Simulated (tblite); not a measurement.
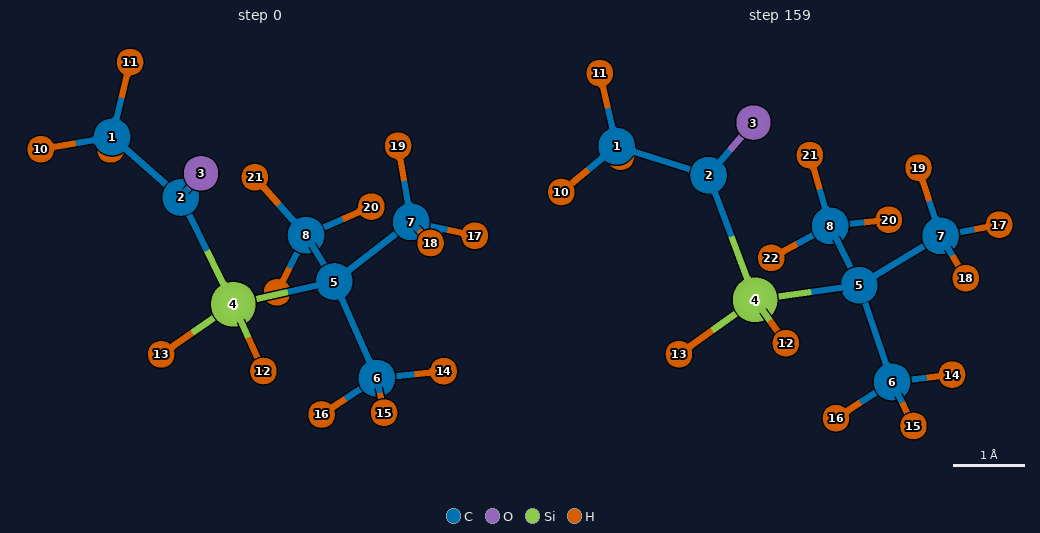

The structure of C6H14OSi before (left) and after (right) a relaxation, at one scale.

A ball-and-stick model, seen from a free direction.

Theory: GFN2-xTB geometry optimisation, gas phase (tblite). 

Q: What changed between the two?

A: Over 159 geometry steps the energy falls by 0.748 eV. The O atom moves most after the best rigid fit: 1.07 Å. Largest moves by element: O 1.07 Å, H 0.74 Å, C 0.38 Å, Si 0.13 Å. Some distances before and after: C–Si 1.822 → 1.926 Å, C–Si 1.855 → 1.921 Å, H–Si 1.502 → 1.463 Å, C–H 1.129 → 1.090 Å. Among the angles between lasting bonds that change: C–C–Si 124.9° → 117.7°, C–C–H 104.2° → 110.9°, C–Si–C 113.5° → 106.9°. Among other motions, groups turn about C–C by about 40°, C–Si by about 25°, C–C by about 20°.

Timing: the GFN2-xTB geometry optimisation behind this (22 atoms in its input) took 2.3 s (wall time) on one thread of Arm Neoverse N1, with a peak memory of 0.18 GiB. The host was shared, so the time is rough.
